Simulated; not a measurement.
# Cu chain started as a dimerised line: period, moment and channels by functional

Aim: how far do the period, the moment and the conductance of the Cu chain started as a dimerised line depend on the functional, the datasets and spin-orbit coupling, and at what cost?

Calculated with an electronic-structure code; DFT PBE, plane waves, PAW; relaxation of a chain's period, in the first sound run; inputs show where later runs differ.

### Step 1. Starting point

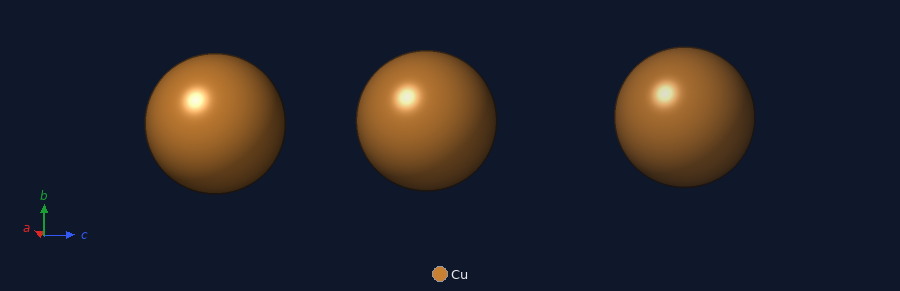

The cell as given, from the side, with the c axis across the page (copper orange). Some periodic images of atoms are drawn too.

The cell holds 2 atoms: 2 Cu. Its edges and angles: a = 7.500 Å, b = 7.500 Å, c = 5.016 Å, α = 90.0°, β = 90.0°, γ = 90.0°. Vacuum lies along a and b. The structure's axis is c.

### Step 2. The relaxed wire, level PBE, cutoff 420 eV

Band widths follow the bond lengths, so the chain is relaxed first. The atoms and the third cell vector are free; the box across stays fixed as vacuum. Moments are seeded so that a magnetic state can form if it lies lower. A Fermi-Dirac smearing is set since the result may be a metal. The pressure printed is a third of the stress's trace over the whole box, vacuum included; only the stress along the axis is relaxed.

input.yaml reads:

```yaml
crystal:
  lattice:
    - [7.5, 0.0, 0.0]
    - [0.0, 7.5, 0.0]
    - [0.0, 0.0, 5.016]
  atoms:
    - { symbol: Cu, position: [0.5, 0.5, 0.0], spin: 0.5 }
    - { symbol: Cu, position: [0.5, 0.5, 0.45], spin: 0.5 }
magnetization:
  spin_polarized: true
kpoints:
  mp_grid: { grid: [1, 1, 16] }
scf:
  occupations: { method: fermi_dirac, width: 0.05 }
hamiltonian:
  xc: pbe
relax:
  cell: { fix: [a, b, alpha, beta, gamma] }
  max_steps: 60
```

The run is started by

```sh
dft run input.yaml --threads 4 --pin off --max-ram 8192MiB --backend cpu --events-out ev --progress --plain --runs-dir out
```

Numbers of over 12 decimals in the logs are rounded to 6 here.

The log of the run:

```text
Engine: dft, aarch64-unknown-linux-gnu
Pseudopotentials: kind: paw
Pseudopotential: Cu, paw, valence charge 19, recommended cutoff 420 eV (normal), Cu.paw
Functional definition: PBE
  parameter kappa = 0.804
  parameter beta = 0.066725
  exchange = pbe_x(kappa = kappa, mu = beta*pi^2/3)
  correlation = pbe_c(beta = beta)
Crystal: 2 atoms, lattice volume = 282.150 Å³
Basis set: ecut = 420 eV, 5545 PW (Γ), exchange–correlation on 108×108×72 points (8 copies of the dense FFT grid, shifted against one another)
Bands: 24, of which v1, the nominal top of the filled ones, is band 19 counted from 1 (18 counted from 0)
Symmetry: 16 space group operations
Space group: P4/mmm (ITA 123), of the structure as read, at distance tolerance 6.6e-5 Å
Magnetic group: BNS 123.339 (UNI 999), of the structure as read, at distance tolerance 6.6e-5 Å
k-points: 9 of 16
Non-local potential: Cu, projectors of the file, l = 0: 3, l = 1: 2, l = 2: 3, l = 3: 1
PAW form: soft (Blöchl's): semilocal exchange-correlation on the pseudo side does not see the compensation charge
PAW one-centre angular grid: Cu, 590 points (default); XC on 64 Gauss nodes
Initial density: superposition of atomic densities (neutral atoms: chi_scale 0, normalization atom)
Starting moments: Σ|m| = 1 μB on 2 of 2 sites
Initial wavefunctions: pseudopotential atomic-orbital guess
Functional: x = pbe(κ = 0.804, μ = 0.219515), c = pbe(β = 0.066725)
SCF iter   1: F=—  HF=-13246.406998 eV  |F-HF|=—  |Δ(HF+E_count)|=         —  Δρ=2.74e-2 (↑2.74e-2 ↓1.55e-2)  dr2=3.18e0  dr2_m=1.37e-1  M=0.604 μB ∫|m|=0.637 μB  β_m=0.30  ethr=3.10e-3  ⟨swp⟩=5.9  Hψ=1954  notcnv=0
preconditioner: auto → LDOS  [metal: Δε(μ)=0.048 eV  Ē_g=4.495 eV  σ=0.050 eV  W_gap=0.23  n_scr=38 (ndim 8)  ℏωp=10.4 eV  f_vac=0.742  D(μ)=6.09/eV (n_scr^D=38)]
spin=Collinear: LDOS preconditioning applied to the charge; magnetization (m = ρ↑ − ρ↓) channel mixes plain (no charge-response kernel on spin).
SCF iter   2: F=—  HF=-13246.079490 eV  |F-HF|=—  |Δ(HF+E_count)|=   3.28e-1  Δρ=1.68e-2 (↑1.68e-2 ↓5.73e-3)  dr2=3.88e-1  dr2_m=2.93e-1  M=0.347 μB ∫|m|=0.375 μB  β_m=0.30  ethr=3.10e-3  ⟨swp⟩=2.0  Hψ=845  notcnv=0  defer=8
SCF iter   3: F=—  HF=-13246.067196 eV  |F-HF|=—  |Δ(HF+E_count)|=   1.23e-2  Δρ=1.25e-2 (↑1.25e-2 ↓5.34e-3)  dr2=1.67e-1  dr2_m=1.96e-1  M=0.301 μB ∫|m|=0.323 μB  β_m=0.30  ethr=1.02e-3  ⟨swp⟩=1.7  Hψ=447  notcnv=0  defer=8
SCF iter   4: F=—  HF=-13246.075303 eV  |F-HF|=—  |Δ(HF+E_count)|=   8.11e-3  Δρ=9.61e-3 (↑9.61e-3 ↓5.40e-3)  dr2=7.22e-2  dr2_m=1.42e-1  M=0.241 μB ∫|m|=0.264 μB  β_m=0.30  ethr=4.39e-4  ⟨swp⟩=1.0  Hψ=424  notcnv=0  defer=8
SCF iter   5: F=—  HF=-13246.101384 eV  |F-HF|=—  |Δ(HF+E_count)|=   2.61e-2  Δρ=6.93e-3 (↑6.89e-3 ↓6.93e-3)  dr2=2.65e-3  dr2_m=1.23e-1  M=0.157 μB ∫|m|=0.184 μB  β_m=0.30  ethr=1.90e-4  ⟨swp⟩=2.3  Hψ=574  notcnv=0  defer=8
SCF iter   6: F=—  HF=-13246.112877 eV  |F-HF|=—  |Δ(HF+E_count)|=   1.15e-2  Δρ=6.99e-3 (↑4.73e-3 ↓6.99e-3)  dr2=1.02e-2  dr2_m=8.81e-2  M=0.112 μB ∫|m|=0.139 μB  β_m=0.30  ethr=6.97e-6  ⟨swp⟩=2.0  Hψ=693  notcnv=0  defer=8
SCF iter   7: F=—  HF=-13246.118051 eV  |F-HF|=—  |Δ(HF+E_count)|=   5.17e-3  Δρ=4.51e-3 (↑3.95e-3 ↓4.51e-3)  dr2=7.09e-4  dr2_m=4.63e-2  M=0.109 μB ∫|m|=0.132 μB  β_m=0.30  ethr=6.97e-6  ⟨swp⟩=2.0  Hψ=706  notcnv=0  defer=8
SCF iter   8: F=—  HF=-13246.120662 eV  |F-HF|=—  |Δ(HF+E_count)|=   2.61e-3  Δρ=3.70e-3 (↑2.97e-3 ↓3.70e-3)  dr2=1.13e-3  dr2_m=2.88e-2  M=0.095 μB ∫|m|=0.115 μB  β_m=0.30  ethr=1.87e-6  ⟨swp⟩=2.0  Hψ=568  notcnv=0  defer=8
Mixer restart at iter 8: flushing history
spin-set hold released at iteration 8 (site moments contracting): the magnetisation degrees of freedom join the quasi-Newton model from the next iteration; the mixer history was flushed
SCF iter   9: F=—  HF=-13246.122204 eV  |F-HF|=—  |Δ(HF+E_count)|=   1.54e-3  Δρ=2.83e-3 (↑2.36e-3 ↓2.83e-3)  dr2=5.44e-4  dr2_m=1.74e-2  M=0.086 μB ∫|m|=0.103 μB  β_m=0.62  ethr=1.87e-6  ⟨swp⟩=1.9  Hψ=555  notcnv=0  defer=8
SCF iter  10: F=—  HF=-13246.125115 eV  |F-HF|=—  |Δ(HF+E_count)|=   2.91e-3  Δρ=1.04e-3 (↑2.77e-4 ↓1.04e-3)  dr2=1.15e-3  dr2_m=1.09e-3  M=0.032 μB ∫|m|=0.040 μB  β_m=0.53  ethr=1.43e-6  ⟨swp⟩=2.0  Hψ=747  notcnv=0  defer=8
SCF iter  11: F=—  HF=-13246.125072 eV  |F-HF|=—  |Δ(HF+E_count)|=   4.30e-5  Δρ=3.76e-4 (↑3.76e-4 ↓3.04e-4)  dr2=1.88e-5  dr2_m=2.95e-4  M=0.023 μB ∫|m|=0.029 μB  β_m=0.76  ethr=1.43e-6  ⟨swp⟩=2.1  Hψ=726  notcnv=0  defer=9
SCF iter  12: F=—  HF=-13246.125160 eV  |F-HF|=—  |Δ(HF+E_count)|=   8.75e-5  Δρ=1.78e-4 (↑1.78e-4 ↓6.89e-5)  dr2=2.20e-5  dr2_m=3.79e-5  M=0.010 μB ∫|m|=0.013 μB  β_m=0.88  ethr=4.94e-8  ⟨swp⟩=2.1  Hψ=822  notcnv=0  defer=9
SCF iter  13: F=—  HF=-13246.125147 eV  |F-HF|=—  |Δ(HF+E_count)|=   1.22e-5  Δρ=6.46e-5 (↑6.46e-5 ↓6.09e-5)  dr2=3.76e-5  dr2_m=8.40e-8  M=0.001 μB ∫|m|=0.002 μB  β_m=0.74  ethr=4.94e-8  ⟨swp⟩=2.0  Hψ=692  notcnv=0  defer=9
SCF iter  14: F=—  HF=-13246.125143 eV  |F-HF|=—  |Δ(HF+E_count)|=   4.57e-6  Δρ=3.24e-5 (↑3.24e-5 ↓2.97e-5)  dr2=7.43e-6  dr2_m=3.80e-8  M=0.001 μB ∫|m|=0.001 μB  β_m=0.61  ethr=4.94e-8  ⟨swp⟩=2.4  Hψ=611  notcnv=0  defer=9
SCF iter  15: F=—  HF=-13246.125142 eV  |F-HF|=—  |Δ(HF+E_count)|=   4.16e-7  Δρ=4.33e-6 (↑4.33e-6 ↓4.04e-6)  dr2=2.63e-8  dr2_m=4.18e-8  M=0.001 μB ∫|m|=0.001 μB  β_m=0.81  ethr=2.63e-10  ⟨swp⟩=3.2  Hψ=1725  notcnv=0
SCF iter  16: F=—  HF=-13246.125143 eV  |F-HF|=—  |Δ(HF+E_count)|=   5.04e-8  Δρ=1.63e-6 (↑1.30e-6 ↓1.63e-6)  dr2=4.43e-9  dr2_m=4.00e-9  M=0.000 μB ∫|m|=0.000 μB  β_m=0.90  ethr=6.93e-11  ⟨swp⟩=4.0  Hψ=1293  notcnv=0
SCF iter  17: F=—  HF=-13246.125143 eV  |F-HF|=—  |Δ(HF+E_count)|=   2.70e-8  Δρ=6.30e-7 (↑5.96e-7 ↓6.30e-7)  dr2=2.05e-11  dr2_m=9.63e-10  M=0.000 μB ∫|m|=0.000 μB  β_m=0.95  ethr=1.17e-11  ⟨swp⟩=3.4  Hψ=1106  notcnv=0
SCF iter  18: F=-13246.125143 eV  HF=-13246.125143 eV  |F-HF|=2.36e-11  |Δ(HF+E_count)|=   7.97e-9  Δρ=1.91e-7 (↑1.91e-7 ↓9.46e-8)  dr2=1.06e-10  dr2_m=3.41e-11  M=0.000 μB ∫|m|=0.000 μB  ethr=1.00e-12  ⟨swp⟩=3.3  Hψ=1056  notcnv=0
WARN: the starting moments were not kept: the SCF closed with an absolute magnetisation of 3.4e-5 μB, where they sum to 1 μB in size (2 sites). That is at most 0.1 of that sum. Measured as dr2_m measures the in/out step, that magnetisation stands 8.5e-11 eV from none, at or under the dr2_threshold of 1.0e-7 eV: it is no larger than a step whose dr2_m would equal this threshold. The system may hold no moment; this SCF [...]
SCF 1 converged in 18 iterations: F = -13246.125143 eV  dr2 = 1.06e-10
[...]
iter 12 did not close the SCF: its close was put off for a magnetic moment that had not settled (scf_convergence_deferred on its scf_iter line)
SCF iter  12: F=-13246.244568 eV  HF=-13246.244568 eV  |F-HF|=1.36e-9  |Δ(HF+E_count)|=   5.72e-9  Δρ=7.37e-7 (↑7.37e-7 ↓7.03e-7)  dr2=2.49e-9  dr2_m=5.30e-10  M=0.000 μB ∫|m|=0.000 μB  β_m=1.00  ethr=1.97e-11  ⟨swp⟩=2.0  Hψ=1381  notcnv=0
SCF iter  13: F=-13246.244568 eV  HF=-13246.244568 eV  |F-HF|=2.05e-9  |Δ(HF+E_count)|=   2.61e-9  Δρ=5.92e-7 (↑5.76e-7 ↓5.92e-7)  dr2=2.00e-9  dr2_m=6.58e-11  M=0.000 μB ∫|m|=0.000 μB  ethr=6.54e-12  ⟨swp⟩=1.8  Hψ=1403  notcnv=0
the starting moments were not kept: the SCF closed with an absolute magnetisation of 4.0e-5 μB, where they sum to 1 μB in size (2 sites). That is at most 0.1 of that sum. Measured as dr2_m measures the in/out step, that magnetisation stands 2.2e-10 eV from none, at or under the dr2_threshold of 2.0e-7 eV: it is no larger than a step whose dr2_m would equal this threshold.
SCF 3 converged in 13 iterations: F = -13246.244568 eV  dr2 = 2.00e-9
relax step   3: F+E_penalty+E_count = -13246.24456796 eV  Δ(F+E_penalty+E_count) = +4.791e-2 eV  max|allowed force component| = 1.800e0 eV/Å  Δτ_max = 0.1525 Å  P = +0.324 GPa  Ω = 256.966 Å³  energy of the carried Pulay correction = +1.655e-3 eV  fix = [a, b, alpha, beta, gamma]  (13 SCF iters, dr2 threshold 2.00e-7 eV, rejected (line search))
[...]
relax step   4: F+E_penalty+E_count = -13246.36359278 eV  Δ(F+E_penalty+E_count) = -7.112e-2 eV  max|allowed force component| = 3.758e-1 eV/Å  Δτ_max = 0.0377 Å  P = -0.250 GPa  Ω = 263.667 Å³  energy of the carried Pulay correction = +1.200e-3 eV  fix = [a, b, alpha, beta, gamma]  reactions: a -0.105, b -0.105 GPa  (15 SCF iters, accepted)
[...]
relax step   5: F+E_penalty+E_count = -13246.38270044 eV  Δ(F+E_penalty+E_count) = -1.911e-2 eV  max|allowed force component| = 9.534e-3 eV/Å  Δτ_max = 0.0269 Å  P = -0.079 GPa  Ω = 259.178 Å³  energy of the carried Pulay correction = +1.504e-3 eV  fix = [a, b, alpha, beta, gamma]  reactions: a -0.104, b -0.104 GPa  (12 SCF iters, dr2 threshold 2.00e-7 eV, accepted)
Basis set: ecut = 420 eV, 5111 PW (Γ), exchange–correlation on 108×108×64 points (8 copies of the dense FFT grid, shifted against one another)
Initial wavefunctions: pseudopotential atomic-orbital guess (no wavefunctions were taken with the density)
iter 1 solved again at ethr=5.35e-7 eV; its pass at ethr=3.10e-3 eV (dr2=2.03e-4 eV) is discarded
SCF iter   1: F=—  HF=-13246.380524 eV  |F-HF|=—  |Δ(HF+E_count)|=         —  Δρ=5.75e-5 (↑5.75e-5 ↓5.74e-5)  dr2=5.56e-6  dr2_m=4.39e-11  M=0.000 μB ∫|m|=0.000 μB  β_m=0.30  ethr=5.35e-7  ⟨swp⟩=2.9  Hψ=2896  notcnv=0
preconditioner: auto → Resta (q_TF=auto, 1.981 Å⁻¹)  ε∞=5.3  [insulator: Δε(μ)=0.228 eV  Ē_g=5.215 eV  σ=0.050 eV  W_gap=0.79  n_scr=38 (ndim 8)  ℏωp=10.8 eV  f_vac=0.753  D(μ)=2.72/eV (n_scr^D=10)  ε∞_Penn≈5.3  vacuum switching on, ρ_ref=2.0e-3 e/Å³]
spin=Collinear: Resta preconditioning applied to the charge; magnetization (m = ρ↑ − ρ↓) channel mixes plain (no charge-response kernel on spin).
SCF iter   2: F=—  HF=-13246.380531 eV  |F-HF|=—  |Δ(HF+E_count)|=   7.62e-6  Δρ=6.56e-5 (↑6.56e-5 ↓6.55e-5)  dr2=2.09e-5  dr2_m=3.26e-11  M=0.000 μB ∫|m|=0.000 μB  β_m=0.53  ethr=1.46e-8  ⟨swp⟩=2.0  Hψ=736  notcnv=0
SCF iter   3: F=—  HF=-13246.380535 eV  |F-HF|=—  |Δ(HF+E_count)|=   3.63e-6  Δρ=2.34e-5 (↑2.34e-5 ↓2.34e-5)  dr2=9.07e-7  dr2_m=2.02e-11  M=0.000 μB ∫|m|=0.000 μB  β_m=0.60  ethr=1.46e-8  ⟨swp⟩=2.0  Hψ=632  notcnv=0
SCF iter   4: F=—  HF=-13246.380462 eV  |F-HF|=—  |Δ(HF+E_count)|=   7.26e-5  Δρ=4.97e-6 (↑4.93e-6 ↓4.97e-6)  dr2=1.02e-7  dr2_m=6.85e-12  M=0.000 μB ∫|m|=0.000 μB  β_m=0.80  ethr=2.39e-9  ⟨swp⟩=2.0  Hψ=774  notcnv=0
SCF iter   5: F=—  HF=-13246.380462 eV  |F-HF|=—  |Δ(HF+E_count)|=   6.66e-8  Δρ=1.12e-6 (↑1.08e-6 ↓1.12e-6)  dr2=5.12e-9  dr2_m=2.93e-12  M=0.000 μB ∫|m|=0.000 μB  β_m=0.90  ethr=2.70e-10  ⟨swp⟩=2.0  Hψ=632  notcnv=0
SCF iter   6: F=—  HF=-13246.380462 eV  |F-HF|=—  |Δ(HF+E_count)|=   2.89e-9  Δρ=1.81e-7 (↑1.81e-7 ↓1.41e-7)  dr2=1.60e-10  dr2_m=1.42e-12  M=0.000 μB ∫|m|=0.000 μB  β_m=0.95  ethr=1.35e-11  ⟨swp⟩=2.0  Hψ=616  notcnv=0
SCF iter   7: F=-13246.380462 eV  HF=-13246.380462 eV  |F-HF|=3.64e-12  |Δ(HF+E_count)|=   7.61e-8  Δρ=5.34e-8 (↑5.34e-8 ↓2.28e-8)  dr2=1.22e-11  dr2_m=1.05e-12  M=0.000 μB ∫|m|=0.000 μB  ethr=1.00e-12  ⟨swp⟩=5.6  Hψ=1750  notcnv=0
the starting moments were not kept: the SCF closed with an absolute magnetisation of 9.3e-6 μB, where they sum to 1 μB in size (2 sites). That is at most 0.1 of that sum.
SCF 6 converged in 7 iterations: F = -13246.380462 eV  dr2 = 1.22e-11
relax step   6: F+E_penalty+E_count = -13246.38046240 eV  Δ(F+E_penalty+E_count) = +2.238e-3 eV  max|allowed force component| = 9.511e-3 eV/Å  Δτ_max = 0.0000 Å  P = -0.079 GPa  Ω = 259.178 Å³  fix = [a, b, alpha, beta, gamma]  reactions: a -0.103, b -0.103 GPa  stress off target by 2.89e-2 GPa on what of the cell is left free  SCF on the basis re-selected at this cell (its energy is not comparable with the rows above)  (7 SCF iters)
basis re-selected at this cell: Δ(F+E_penalty+E_count) = +2.238e-3 eV, ΔP = +0.001 GPa vs the last step (what re-selecting the basis moved, of the pressure what is left beyond the Pulay correction that the steps carried, after the strain that the cell walked since its last selection, with what the two solves' SCF thresholds leave and, on support functions, any second-order correction that the steps lacked; it is no measure of the basis error at this ecutwfc). The dense FFT grid was sized anew with the basis: this SCF ran on 54×54×32 points, the steps before it on 54×54×36, so part of this shift can come from that change (see relax.cell in the input reference). [rest of the remark cut]
SCF converged after 7 iterations
Magnetization: 0.0000 μB (19.0000 up, 19.0000 down)
Absolute magnetization: 0.0000 μB (∫|ρ↑−ρ↓|, with the PAW one-centre terms)
Spin contamination: 0.0000 ħ² per cell (⟨S²⟩ above its minimum at these occupations)
Per-site moments (μB) at R_I (Å): [(4.143063675377846e-6, 0.949891), (4.143063675303967e-6, 0.949891)]
Free energy (F): -13246.380462 eV
Harris-Foulkes:  -13246.380462 eV  (|F-HF|=3.64e-12)
Internal energy: -13246.353850 eV  (E = F + TS)
E sigma→0 (E₀):  -13246.367156 eV
Entropy (-TS):   -0.026612 eV (-13.306 meV/atom)
Fermi energy:    -3.263302 eV
--- Per-component energies (eV) ---
  E_band       = -1403.725797
  E_kinetic    = 600.156516
  E_local      = -18396.559246  (includes V_loc(G=0)·N_el)
  E_nonlocal   = 802.311490
  E_hartree    = 8376.897923
  E_xc         = -171.781340
  E_vxc        = -220.884543  (∫ρ·V_xc dr)
  E_paw        = -3346.680438  (= ΣΔE_a)
  E_vpaw       = -942.546960  (= ΣTr[D̂ρ^β])
  E_aug_tail   = 0.000544  (compensation charges beyond the density's cutoff)
  E_ewald      = -1110.699299
  E_smearing   = -0.026612  (= −TS)
  E_closure    = 0.000000  (closes the sum)
  Σ components = -13246.380462   (vs F -13246.380462, Δ=0.00e0)
--- Forces (eV/Å), atoms counted from 1 ---
  atom   1  Cu     0.00000000     0.00000000    -0.00951138
  atom   2  Cu     0.00000000     0.00000000     0.00951138
  max |Σ_I F_I| component: 0.00e0 eV/Å
--- Stress (GPa, compression-positive) ---
       -0.103417       0.000000       0.000000
        0.000000      -0.103417       0.000000
        0.000000       0.000000      -0.028913
  P = ⅓ Tr σ = -0.0786 GPa (-0.786 kbar)
--- Relaxed structure (5 steps of the walk, 4 accepted, 1 SCFs on fresh bases) ---
  F+E_penalty+E_count = -13246.38046240 eV   max|allowed force component| = 9.511e-3 eV/Å   (the final SCF, on the basis selected at the relaxed cell)
  cell:  # Å, volume = 259.1782 Å³
    - [7.5, 0.0, 0.0]
    - [0.0, 7.5, 0.0]
    - [0.0, 0.0, 4.607612]
  atoms:
    - { symbol: Cu, position: [0.5, 0.5, -0.024887] }
    - { symbol: Cu, position: [0.5, 0.5, 0.474887] }
```

It took 16 s on 4 threads of Arm Neoverse V2, shared host; peak memory 0.58 GiB.

Step by step:

```tsv
step	energy less that of the first step (eV)	largest force component (eV/Å)	pressure (GPa)	volume (Å³)
1	0.0000	0.7802	-0.44	282.15
2	-0.1673	0.6621	-0.39	270.37
3	-0.1194	1.8002	0.32	256.97
4	-0.2385	0.3758	-0.25	263.67
5	-0.2576	0.0095	-0.08	259.18
6*	-0.2553	0.0095	-0.08	259.18
```

Relaxation steps marked * repeat the geometry before them on a plane-wave basis chosen anew for their cell, so energy and pressure can jump there. Relaxation step 3 was tried and not accepted.

Forces are held to the 16 operations that the run works with; a distortion that breaks them can't arise in this run.

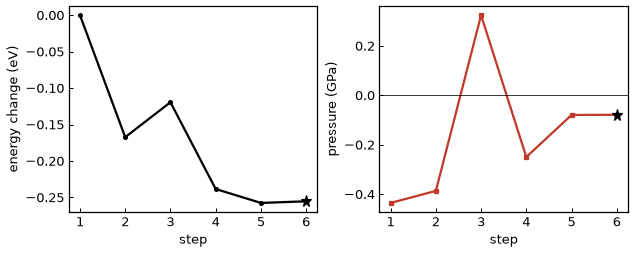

Energy and pressure along the relaxation. Stars mark steps on a basis chosen anew.

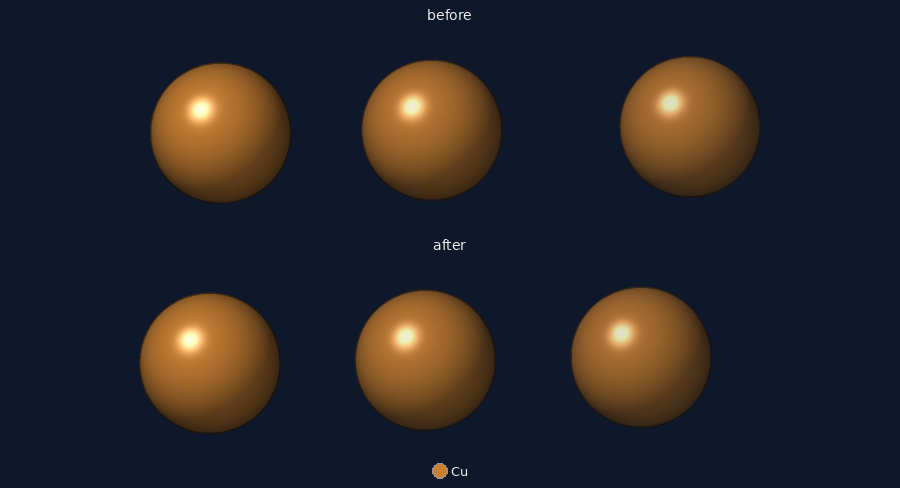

Before and after, at one scale.

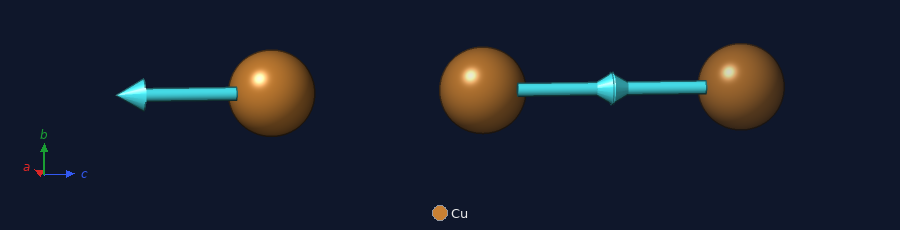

Displacements in the relaxation, exaggerated, measured against the changing cell; the longest in the cell stands for 0.11 Å. Some periodic images of atoms are drawn too.

```tsv
cell as run	before	after	change
c (Å)	5.016	4.608	-8.1 %
```

The atoms that moved most (Å, along periodic axes as changes of fractional coordinates times the final cell, across vacuum about the mean position):

```tsv
atom	dx	dy	dz	length
Cu1	0.000	0.000	-0.115	0.115
Cu2	0.000	0.000	0.115	0.115
```

Final coordinates:

```xyz
2
Lattice="7.5000 0.0000 0.0000 0.0000 7.5000 0.0000 0.0000 0.0000 4.6076" Properties=species:S:1:pos:R:3
Cu    3.7500    3.7500   -0.1147
Cu    3.7500    3.7500    2.1881
```

This step gave:

* energy at zero smearing: -13246.3672 eV
* cell length along the wire: 4.608 Å

The cell's length comes to 4.608 Å with no moment. The two atoms stand evenly on a line, so the true period is half of it.

[end of part 1 of 3]

[Logs are printed without paths, hosts, clocks, repeated set-up lines and the standing remarks that a program may print on its own settings, such as how far it seeks lower states.]

[Hosts, paths, dates, database ids (printed as entryN), source tags and the programs' standing remarks are cut or masked in the printed files.]
